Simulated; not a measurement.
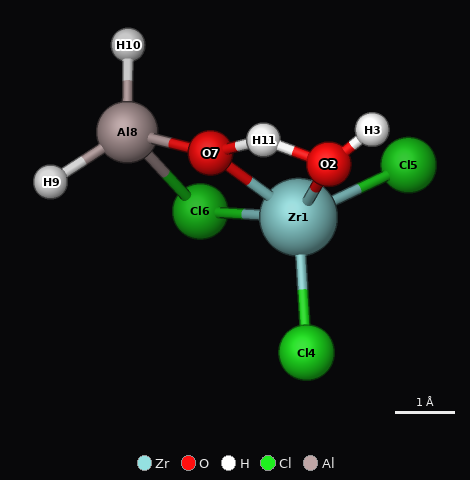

Figure 1. The starting structure (ball-and-stick view, seen at a tilt; atoms are numbered from 1 in the order of the input). Sticks mark near contacts.

AlZrH4Cl3O2: molecular dynamics (part 1 of 5)

AlZrH4Cl3O2, computed with RKS PBE/def2-SVP.

It belongs to a series of runs on one base structure; here: dynamics from the highest image of the converged band. Figures and captions count atoms from 1; the log counts them from 0 in places.

**What the program printed**
```
Engine: dft, aarch64-unknown-linux-gnu
Functional definition: PBE
  parameter kappa = 0.804
  parameter beta = 0.06672455060314922
  exchange = pbe_x(kappa = kappa, mu = beta*pi^2/3)
  correlation = pbe_c(beta = beta)
1574 factors; their error is unknown
mean field evaluation 1: about -49563.5371 eV, gradient 7.7e1 eV
mean field evaluation 2: about -49298.7509 eV, gradient 3.2e2 eV
mean field evaluation 4: about -49571.1929 eV, gradient 3.6e1 eV
mean field evaluation 8: about -49574.5574 eV, gradient 3.7e-1 eV
mean field evaluation 16: about -49574.4915 eV, gradient 1.2e-3 eV
mean field -49574.49154783 eV, -1821.8289615855 hartree, gradient 1.2e-5 eV, S^2 0.000000; 0 other end points of the search recorded, 0 dependent functions left out
the calculation of the forces begins
reference -49574.49163629 eV, -1821.8289648365 hartree; 48, 48 occupied and 103, 103 virtual orbitals, 1574 factors
md step     0: t =     0.00 fs  T =   300.0 K  F+E_penalty+E_count = -49574.49154783 eV  E_kin = 0.349002 eV  conserved = -49574.14254583 eV  (31 SCF iters)
these checks for a lower state are left out or cut short: starts, cluster_reference, orbital_swaps, neighbouring_geometries, increment
1574 factors; their error is unknown
mean field -49574.48941753 eV, -1821.8288832983 hartree, gradient 2.7e-5 eV, S^2 0.000000; 0 other end points of the search recorded, 0 dependent functions left out
the calculation of the forces begins
reference -49574.48950597 eV, -1821.8288865484 hartree; 48, 48 occupied and 103, 103 virtual orbitals, 1574 factors
md step     1: t =     0.50 fs  T =   298.2 K  F+E_penalty+E_count = -49574.48941753 eV  E_kin = 0.346888 eV  conserved = -49574.14252970 eV  (32 SCF iters)
[... from here on the SCF iterations and repeated set-up lines of each step are left out, up to the last step ...]
md step     2: t =     1.00 fs  T =   292.7 K  F+E_penalty+E_count = -49574.48302471 eV  E_kin = 0.340547 eV  conserved = -49574.14247798 eV  (33 SCF iters)
md step     3: t =     1.50 fs  T =   284.4 K  F+E_penalty+E_count = -49574.47320731 eV  E_kin = 0.330813 eV  conserved = -49574.14239400 eV  (33 SCF iters)
md step     4: t =     2.00 fs  T =   274.2 K  F+E_penalty+E_count = -49574.46131764 eV  E_kin = 0.319032 eV  conserved = -49574.14228592 eV  (32 SCF iters)
md step     5: t =     2.50 fs  T =   263.8 K  F+E_penalty+E_count = -49574.44908379 eV  E_kin = 0.306916 eV  conserved = -49574.14216753 eV  (33 SCF iters)
md step     6: t =     3.00 fs  T =   254.7 K  F+E_penalty+E_count = -49574.43838717 eV  E_kin = 0.296329 eV  conserved = -49574.14205774 eV  (33 SCF iters)
md step     7: t =     3.50 fs  T =   248.4 K  F+E_penalty+E_count = -49574.43097703 eV  E_kin = 0.289002 eV  conserved = -49574.14197493 eV  (33 SCF iters)
md step     8: t =     4.00 fs  T =   246.1 K  F+E_penalty+E_count = -49574.42817662 eV  E_kin = 0.286240 eV  conserved = -49574.14193634 eV  (33 SCF iters)
md step     9: t =     4.50 fs  T =   248.1 K  F+E_penalty+E_count = -49574.43062820 eV  E_kin = 0.288676 eV  conserved = -49574.14195231 eV  (33 SCF iters)
md step    10: t =     5.00 fs  T =   254.5 K  F+E_penalty+E_count = -49574.43814029 eV  E_kin = 0.296116 eV  conserved = -49574.14202447 eV  (33 SCF iters)
md step    11: t =     5.50 fs  T =   264.3 K  F+E_penalty+E_count = -49574.44966849 eV  E_kin = 0.307523 eV  conserved = -49574.14214524 eV  (33 SCF iters)
md step    12: t =     6.00 fs  T =   276.0 K  F+E_penalty+E_count = -49574.46343616 eV  E_kin = 0.321136 eV  conserved = -49574.14229974 eV  (31 SCF iters)
md step    13: t =     6.50 fs  T =   287.7 K  F+E_penalty+E_count = -49574.47717610 eV  E_kin = 0.334708 eV  conserved = -49574.14246800 eV  (31 SCF iters)
md step    14: t =     7.00 fs  T =   297.3 K  F+E_penalty+E_count = -49574.48846608 eV  E_kin = 0.345843 eV  conserved = -49574.14262296 eV  (32 SCF iters)
md step    15: t =     7.50 fs  T =   302.9 K  F+E_penalty+E_count = -49574.49515355 eV  E_kin = 0.352420 eV  conserved = -49574.14273315 eV  (31 SCF iters)
md step    16: t =     8.00 fs  T =   303.5 K  F+E_penalty+E_count = -49574.49584979 eV  E_kin = 0.353087 eV  conserved = -49574.14276250 eV  (31 SCF iters)
md step    17: t =     8.50 fs  T =   298.9 K  F+E_penalty+E_count = -49574.49045074 eV  E_kin = 0.347767 eV  conserved = -49574.14268367 eV  (31 SCF iters)
md step    18: t =     9.00 fs  T =   290.5 K  F+E_penalty+E_count = -49574.48050407 eV  E_kin = 0.338007 eV  conserved = -49574.14249677 eV  (31 SCF iters)
md step    19: t =     9.50 fs  T =   281.0 K  F+E_penalty+E_count = -49574.46912776 eV  E_kin = 0.326876 eV  conserved = -49574.14225213 eV  (32 SCF iters)
md step    20: t =    10.00 fs  T =   273.5 K  F+E_penalty+E_count = -49574.46019386 eV  E_kin = 0.318148 eV  conserved = -49574.14204557 eV  (32 SCF iters)
md step    21: t =    10.50 fs  T =   270.7 K  F+E_penalty+E_count = -49574.45687202 eV  E_kin = 0.314896 eV  conserved = -49574.14197570 eV  (32 SCF iters)
md step    22: t =    11.00 fs  T =   273.5 K  F+E_penalty+E_count = -49574.46019731 eV  E_kin = 0.318119 eV  conserved = -49574.14207801 eV  (32 SCF iters)
md step    23: t =    11.50 fs  T =   280.5 K  F+E_penalty+E_count = -49574.46858827 eV  E_kin = 0.326293 eV  conserved = -49574.14229577 eV  (32 SCF iters)
md step    24: t =    12.00 fs  T =   289.0 K  F+E_penalty+E_count = -49574.47871377 eV  E_kin = 0.336197 eV  conserved = -49574.14251631 eV  (31 SCF iters)
md step    25: t =    12.50 fs  T =   296.2 K  F+E_penalty+E_count = -49574.48717880 eV  E_kin = 0.344537 eV  conserved = -49574.14264196 eV  (32 SCF iters)
md step    26: t =    13.00 fs  T =   300.3 K  F+E_penalty+E_count = -49574.49201868 eV  E_kin = 0.349385 eV  conserved = -49574.14263393 eV  (32 SCF iters)
md step    27: t =    13.50 fs  T =   301.6 K  F+E_penalty+E_count = -49574.49332403 eV  E_kin = 0.350811 eV  conserved = -49574.14251271 eV  (32 SCF iters)
md step    28: t =    14.00 fs  T =   301.4 K  F+E_penalty+E_count = -49574.49296369 eV  E_kin = 0.350632 eV  conserved = -49574.14233142 eV  (32 SCF iters)
md step    29: t =    14.50 fs  T =   302.3 K  F+E_penalty+E_count = -49574.49378235 eV  E_kin = 0.351634 eV  conserved = -49574.14214848 eV  (32 SCF iters)
md step    30: t =    15.00 fs  T =   306.6 K  F+E_penalty+E_count = -49574.49867818 eV  E_kin = 0.356664 eV  conserved = -49574.14201392 eV  (32 SCF iters)
md step    31: t =    15.50 fs  T =   316.2 K  F+E_penalty+E_count = -49574.50979469 eV  E_kin = 0.367828 eV  conserved = -49574.14196658 eV  (32 SCF iters)
md step    32: t =    16.00 fs  T =   331.7 K  F+E_penalty+E_count = -49574.52789616 eV  E_kin = 0.385863 eV  conserved = -49574.14203360 eV  (32 SCF iters)
md step    33: t =    16.50 fs  T =   352.2 K  F+E_penalty+E_count = -49574.55193599 eV  E_kin = 0.409706 eV  conserved = -49574.14223028 eV  (32 SCF iters)
md step    34: t =    17.00 fs  T =   375.0 K  F+E_penalty+E_count = -49574.57885572 eV  E_kin = 0.436307 eV  conserved = -49574.14254858 eV  (32 SCF iters)
md step    35: t =    17.50 fs  T =   396.1 K  F+E_penalty+E_count = -49574.60378808 eV  E_kin = 0.460852 eV  conserved = -49574.14293636 eV  (32 SCF iters)
md step    36: t =    18.00 fs  T =   410.6 K  F+E_penalty+E_count = -49574.62097155 eV  E_kin = 0.477697 eV  conserved = -49574.14327429 eV  (32 SCF iters)
md step    37: t =    18.50 fs  T =   414.6 K  F+E_penalty+E_count = -49574.62566716 eV  E_kin = 0.482285 eV  conserved = -49574.14338200 eV  (32 SCF iters)
md step    38: t =    19.00 fs  T =   407.3 K  F+E_penalty+E_count = -49574.61687469 eV  E_kin = 0.473774 eV  conserved = -49574.14310118 eV  (32 SCF iters)
md step    39: t =    19.50 fs  T =   392.9 K  F+E_penalty+E_count = -49574.59951290 eV  E_kin = 0.457053 eV  conserved = -49574.14245942 eV  (32 SCF iters)
md step    40: t =    20.00 fs  T =   379.9 K  F+E_penalty+E_count = -49574.58370465 eV  E_kin = 0.441928 eV  conserved = -49574.14177660 eV  (33 SCF iters)
md step    41: t =    20.50 fs  T =   376.8 K  F+E_penalty+E_count = -49574.57986757 eV  E_kin = 0.438369 eV  conserved = -49574.14149902 eV  (32 SCF iters)
md step    42: t =    21.00 fs  T =   387.2 K  F+E_penalty+E_count = -49574.59221577 eV  E_kin = 0.450407 eV  conserved = -49574.14180859 eV  (32 SCF iters)
md step    43: t =    21.50 fs  T =   407.2 K  F+E_penalty+E_count = -49574.61617127 eV  E_kin = 0.473727 eV  conserved = -49574.14244412 eV  (32 SCF iters)
md step    44: t =    22.00 fs  T =   429.1 K  F+E_penalty+E_count = -49574.64213540 eV  E_kin = 0.499170 eV  conserved = -49574.14296578 eV  (32 SCF iters)
md step    45: t =    22.50 fs  T =   446.0 K  F+E_penalty+E_count = -49574.66196012 eV  E_kin = 0.518837 eV  conserved = -49574.14312287 eV  (32 SCF iters)
md step    46: t =    23.00 fs  T =   455.5 K  F+E_penalty+E_count = -49574.67287879 eV  E_kin = 0.529932 eV  conserved = -49574.14294673 eV  (32 SCF iters)
md step    47: t =    23.50 fs  T =   459.6 K  F+E_penalty+E_count = -49574.67730433 eV  E_kin = 0.534693 eV  conserved = -49574.14261166 eV  (32 SCF iters)
md step    48: t =    24.00 fs  T =   462.5 K  F+E_penalty+E_count = -49574.68029032 eV  E_kin = 0.538000 eV  conserved = -49574.14229041 eV  (31 SCF iters)
md step    49: t =    24.50 fs  T =   468.3 K  F+E_penalty+E_count = -49574.68683114 eV  E_kin = 0.544738 eV  conserved = -49574.14209280 eV  (32 SCF iters)
md step    50: t =    25.00 fs  T =   479.6 K  F+E_penalty+E_count = -49574.70002891 eV  E_kin = 0.557957 eV  conserved = -49574.14207226 eV  (32 SCF iters)
md step    51: t =    25.50 fs  T =   496.8 K  F+E_penalty+E_count = -49574.72017280 eV  E_kin = 0.577932 eV  conserved = -49574.14224081 eV  (32 SCF iters)
md step    52: t =    26.00 fs  T =   517.4 K  F+E_penalty+E_count = -49574.74452129 eV  E_kin = 0.601944 eV  conserved = -49574.14257682 eV  (30 SCF iters)
md step    53: t =    26.50 fs  T =   537.0 K  F+E_penalty+E_count = -49574.76771894 eV  E_kin = 0.624711 eV  conserved = -49574.14300785 eV  (30 SCF iters)
md step    54: t =    27.00 fs  T =   549.9 K  F+E_penalty+E_count = -49574.78307275 eV  E_kin = 0.639686 eV  conserved = -49574.14338698 eV  (32 SCF iters)
md step    55: t =    27.50 fs  T =   551.4 K  F+E_penalty+E_count = -49574.78496556 eV  E_kin = 0.641465 eV  conserved = -49574.14350052 eV  (32 SCF iters)
md step    56: t =    28.00 fs  T =   540.7 K  F+E_penalty+E_count = -49574.77213535 eV  E_kin = 0.628967 eV  conserved = -49574.14316804 eV  (31 SCF iters)
md step    57: t =    28.50 fs  T =   522.4 K  F+E_penalty+E_count = -49574.75019585 eV  E_kin = 0.607759 eV  conserved = -49574.14243712 eV  (31 SCF iters)
md step    58: t =    29.00 fs  T =   506.2 K  F+E_penalty+E_count = -49574.73058852 eV  E_kin = 0.588893 eV  conserved = -49574.14169571 eV  (32 SCF iters)
md step    59: t =    29.50 fs  T =   501.3 K  F+E_penalty+E_count = -49574.72460978 eV  E_kin = 0.583158 eV  conserved = -49574.14145198 eV  (31 SCF iters)
md step    60: t =    30.00 fs  T =   510.7 K  F+E_penalty+E_count = -49574.73597057 eV  E_kin = 0.594104 eV  conserved = -49574.14186646 eV  (32 SCF iters)
md step    61: t =    30.50 fs  T =   529.4 K  F+E_penalty+E_count = -49574.75847566 eV  E_kin = 0.615889 eV  conserved = -49574.14258700 eV  (32 SCF iters)
md step    62: t =    31.00 fs  T =   548.4 K  F+E_penalty+E_count = -49574.78109192 eV  E_kin = 0.637982 eV  conserved = -49574.14310952 eV  (32 SCF iters)
md step    63: t =    31.50 fs  T =   560.7 K  F+E_penalty+E_count = -49574.79542821 eV  E_kin = 0.652237 eV  conserved = -49574.14319171 eV  (31 SCF iters)
md step    64: t =    32.00 fs  T =   564.5 K  F+E_penalty+E_count = -49574.79964282 eV  E_kin = 0.656729 eV  conserved = -49574.14291432 eV  (31 SCF iters)
md step    65: t =    32.50 fs  T =   563.1 K  F+E_penalty+E_count = -49574.79756069 eV  E_kin = 0.655065 eV  conserved = -49574.14249572 eV  (31 SCF iters)
md step    66: t =    33.00 fs  T =   561.6 K  F+E_penalty+E_count = -49574.79545401 eV  E_kin = 0.653321 eV  conserved = -49574.14213258 eV  (32 SCF iters)
md step    67: t =    33.50 fs  T =   564.8 K  F+E_penalty+E_count = -49574.79894795 eV  E_kin = 0.657007 eV  conserved = -49574.14194128 eV  (31 SCF iters)
md step    68: t =    34.00 fs  T =   575.2 K  F+E_penalty+E_count = -49574.81106716 eV  E_kin = 0.669098 eV  conserved = -49574.14196880 eV  (32 SCF iters)
md step    69: t =    34.50 fs  T =   592.4 K  F+E_penalty+E_count = -49574.83139380 eV  E_kin = 0.689180 eV  conserved = -49574.14221362 eV  (31 SCF iters)
md step    70: t =    35.00 fs  T =   613.3 K  F+E_penalty+E_count = -49574.85607356 eV  E_kin = 0.713442 eV  conserved = -49574.14263162 eV  (31 SCF iters)
md step    71: t =    35.50 fs  T =   632.2 K  F+E_penalty+E_count = -49574.87860027 eV  E_kin = 0.735480 eV  conserved = -49574.14311989 eV  (31 SCF iters)
md step    72: t =    36.00 fs  T =   643.0 K  F+E_penalty+E_count = -49574.89157763 eV  E_kin = 0.748080 eV  conserved = -49574.14349789 eV  (31 SCF iters)
md step    73: t =    36.50 fs  T =   641.3 K  F+E_penalty+E_count = -49574.88962459 eV  E_kin = 0.746089 eV  conserved = -49574.14353598 eV  (31 SCF iters)
md step    74: t =    37.00 fs  T =   627.3 K  F+E_penalty+E_count = -49574.87284688 eV  E_kin = 0.729763 eV  conserved = -49574.14308419 eV  (31 SCF iters)
md step    75: t =    37.50 fs  T =   607.4 K  F+E_penalty+E_count = -49574.84883810 eV  E_kin = 0.706568 eV  conserved = -49574.14227022 eV  (31 SCF iters)
md step    76: t =    38.00 fs  T =   592.1 K  F+E_penalty+E_count = -49574.83037744 eV  E_kin = 0.688817 eV  conserved = -49574.14156072 eV  (31 SCF iters)
md step    77: t =    38.50 fs  T =   590.5 K  F+E_penalty+E_count = -49574.82834232 eV  E_kin = 0.686899 eV  conserved = -49574.14144290 eV  (31 SCF iters)
md step    78: t =    39.00 fs  T =   604.0 K  F+E_penalty+E_count = -49574.84458506 eV  E_kin = 0.702620 eV  conserved = -49574.14196496 eV  (31 SCF iters)
md step    79: t =    39.50 fs  T =   626.2 K  F+E_penalty+E_count = -49574.87122092 eV  E_kin = 0.728524 eV  conserved = -49574.14269714 eV  (31 SCF iters)
md step    80: t =    40.00 fs  T =   647.9 K  F+E_penalty+E_count = -49574.89686680 eV  E_kin = 0.753703 eV  conserved = -49574.14316363 eV  (31 SCF iters)
md step    81: t =    40.50 fs  T =   662.4 K  F+E_penalty+E_count = -49574.91380798 eV  E_kin = 0.770610 eV  conserved = -49574.14319761 eV  (31 SCF iters)
md step    82: t =    41.00 fs  T =   668.7 K  F+E_penalty+E_count = -49574.92085388 eV  E_kin = 0.777934 eV  conserved = -49574.14291979 eV  (32 SCF iters)
md step    83: t =    41.50 fs  T =   669.9 K  F+E_penalty+E_count = -49574.92180925 eV  E_kin = 0.779265 eV  conserved = -49574.14254382 eV  (31 SCF iters)
md step    84: t =    42.00 fs  T =   670.5 K  F+E_penalty+E_count = -49574.92228163 eV  E_kin = 0.780045 eV  conserved = -49574.14223648 eV  (31 SCF iters)
md step    85: t =    42.50 fs  T =   674.7 K  F+E_penalty+E_count = -49574.92698186 eV  E_kin = 0.784891 eV  conserved = -49574.14209109 eV  (31 SCF iters)
md step    86: t =    43.00 fs  T =   684.2 K  F+E_penalty+E_count = -49574.93814697 eV  E_kin = 0.796007 eV  conserved = -49574.14213967 eV  (31 SCF iters)
md step    87: t =    43.50 fs  T =   698.5 K  F+E_penalty+E_count = -49574.95493220 eV  E_kin = 0.812555 eV  conserved = -49574.14237763 eV  (30 SCF iters)
md step    88: t =    44.00 fs  T =   714.1 K  F+E_penalty+E_count = -49574.97349502 eV  E_kin = 0.830734 eV  conserved = -49574.14276116 eV  (31 SCF iters)
md step    89: t =    44.50 fs  T =   726.0 K  F+E_penalty+E_count = -49574.98779040 eV  E_kin = 0.844603 eV  conserved = -49574.14318745 eV  (31 SCF iters)
md step    90: t =    45.00 fs  T =   728.8 K  F+E_penalty+E_count = -49574.99133067 eV  E_kin = 0.847853 eV  conserved = -49574.14347767 eV  (31 SCF iters)
md step    91: t =    45.50 fs  T =   719.2 K  F+E_penalty+E_count = -49574.98003938 eV  E_kin = 0.836621 eV  conserved = -49574.14341803 eV  (31 SCF iters)
md step    92: t =    46.00 fs  T =   698.5 K  F+E_penalty+E_count = -49574.95543930 eV  E_kin = 0.812538 eV  conserved = -49574.14290167 eV  (31 SCF iters)
md step    93: t =    46.50 fs  T =   673.8 K  F+E_penalty+E_count = -49574.92596798 eV  E_kin = 0.783852 eV  conserved = -49574.14211598 eV  (31 SCF iters)
md step    94: t =    47.00 fs  T =   655.3 K  F+E_penalty+E_count = -49574.90383258 eV  E_kin = 0.762291 eV  conserved = -49574.14154123 eV  (31 SCF iters)
md step    95: t =    47.50 fs  T =   650.0 K  F+E_penalty+E_count = -49574.89779609 eV  E_kin = 0.756209 eV  conserved = -49574.14158661 eV  (33 SCF iters)
md step    96: t =    48.00 fs  T =   657.6 K  F+E_penalty+E_count = -49574.90722300 eV  E_kin = 0.765035 eV  conserved = -49574.14218830 eV  (33 SCF iters)
md step    97: t =    48.50 fs  T =   670.6 K  F+E_penalty+E_count = -49574.92298666 eV  E_kin = 0.780107 eV  conserved = -49574.14287954 eV  (32 SCF iters)
md step    98: t =    49.00 fs  T =   680.0 K  F+E_penalty+E_count = -49574.93428397 eV  E_kin = 0.791048 eV  conserved = -49574.14323562 eV  (32 SCF iters)
md step    99: t =    49.50 fs  T =   680.7 K  F+E_penalty+E_count = -49574.93508945 eV  E_kin = 0.791931 eV  conserved = -49574.14315875 eV  (32 SCF iters)
md step   100: t =    50.00 fs  T =   673.2 K  F+E_penalty+E_count = -49574.92597403 eV  E_kin = 0.783168 eV  conserved = -49574.14280617 eV  (32 SCF iters)
md step   101: t =    50.50 fs  T =   661.5 K  F+E_penalty+E_count = -49574.91197918 eV  E_kin = 0.769582 eV  conserved = -49574.14239715 eV  (32 SCF iters)
md step   102: t =    51.00 fs  T =   650.9 K  F+E_penalty+E_count = -49574.89930090 eV  E_kin = 0.757207 eV  conserved = -49574.14209357 eV  (32 SCF iters)
md step   103: t =    51.50 fs  T =   645.3 K  F+E_penalty+E_count = -49574.89267082 eV  E_kin = 0.750692 eV  conserved = -49574.14197838 eV  (32 SCF iters)
md step   104: t =    52.00 fs  T =   646.3 K  F+E_penalty+E_count = -49574.89391751 eV  E_kin = 0.751841 eV  conserved = -49574.14207644 eV  (32 SCF iters)
md step   105: t =    52.50 fs  T =   652.5 K  F+E_penalty+E_count = -49574.90150110 eV  E_kin = 0.759130 eV  conserved = -49574.14237118 eV  (32 SCF iters)
md step   106: t =    53.00 fs  T =   660.2 K  F+E_penalty+E_count = -49574.91079394 eV  E_kin = 0.767992 eV  conserved = -49574.14280238 eV  (32 SCF iters)
md step   107: t =    53.50 fs  T =   663.5 K  F+E_penalty+E_count = -49574.91513244 eV  E_kin = 0.771884 eV  conserved = -49574.14324809 eV  (32 SCF iters)
md step   108: t =    54.00 fs  T =   657.0 K  F+E_penalty+E_count = -49574.90786263 eV  E_kin = 0.764348 eV  conserved = -49574.14351457 eV  (31 SCF iters)
md step   109: t =    54.50 fs  T =   637.8 K  F+E_penalty+E_count = -49574.88539644 eV  E_kin = 0.742006 eV  conserved = -49574.14339070 eV  (31 SCF iters)
md step   110: t =    55.00 fs  T =   608.2 K  F+E_penalty+E_count = -49574.85032585 eV  E_kin = 0.707526 eV  conserved = -49574.14279941 eV  (31 SCF iters)
md step   111: t =    55.50 fs  T =   576.2 K  F+E_penalty+E_count = -49574.81225826 eV  E_kin = 0.670282 eV  conserved = -49574.14197584 eV  (31 SCF iters)
md step   112: t =    56.00 fs  T =   552.3 K  F+E_penalty+E_count = -49574.78398086 eV  E_kin = 0.642559 eV  conserved = -49574.14142203 eV  (31 SCF iters)
md step   113: t =    56.50 fs  T =   543.6 K  F+E_penalty+E_count = -49574.77395624 eV  E_kin = 0.632441 eV  conserved = -49574.14151538 eV  (32 SCF iters)
md step   114: t =    57.00 fs  T =   549.0 K  F+E_penalty+E_count = -49574.78083719 eV  E_kin = 0.638694 eV  conserved = -49574.14214281 eV  (32 SCF iters)
md step   115: t =    57.50 fs  T =   560.7 K  F+E_penalty+E_count = -49574.79508434 eV  E_kin = 0.652256 eV  conserved = -49574.14282789 eV  (32 SCF iters)
md step   116: t =    58.00 fs  T =   569.7 K  F+E_penalty+E_count = -49574.80593905 eV  E_kin = 0.662762 eV  conserved = -49574.14317691 eV  (32 SCF iters)
md step   117: t =    58.50 fs  T =   571.1 K  F+E_penalty+E_count = -49574.80746220 eV  E_kin = 0.664345 eV  conserved = -49574.14311760 eV  (32 SCF iters)
md step   118: t =    59.00 fs  T =   564.9 K  F+E_penalty+E_count = -49574.79996824 eV  E_kin = 0.657162 eV  conserved = -49574.14280591 eV  (32 SCF iters)
md step   119: t =    59.50 fs  T =   554.8 K  F+E_penalty+E_count = -49574.78789280 eV  E_kin = 0.645452 eV  conserved = -49574.14244102 eV  (33 SCF iters)
md step   120: t =    60.00 fs  T =   545.5 K  F+E_penalty+E_count = -49574.77675140 eV  E_kin = 0.634588 eV  conserved = -49574.14216377 eV  (33 SCF iters)
```

Time and hardware: the PBE/def2-SVP dynamics run behind this (11 atoms in its input) took 9.6 min of wall time on 4 threads of Arm Neoverse V1, with a peak memory of 0.26 GiB. Command: `dft run input.yaml --threads 4 --pin off --max-ram 5120MiB --backend cpu --events-out ev --progress --plain --runs-dir out`. The host was shared, so the time is rough. The program was a development build.
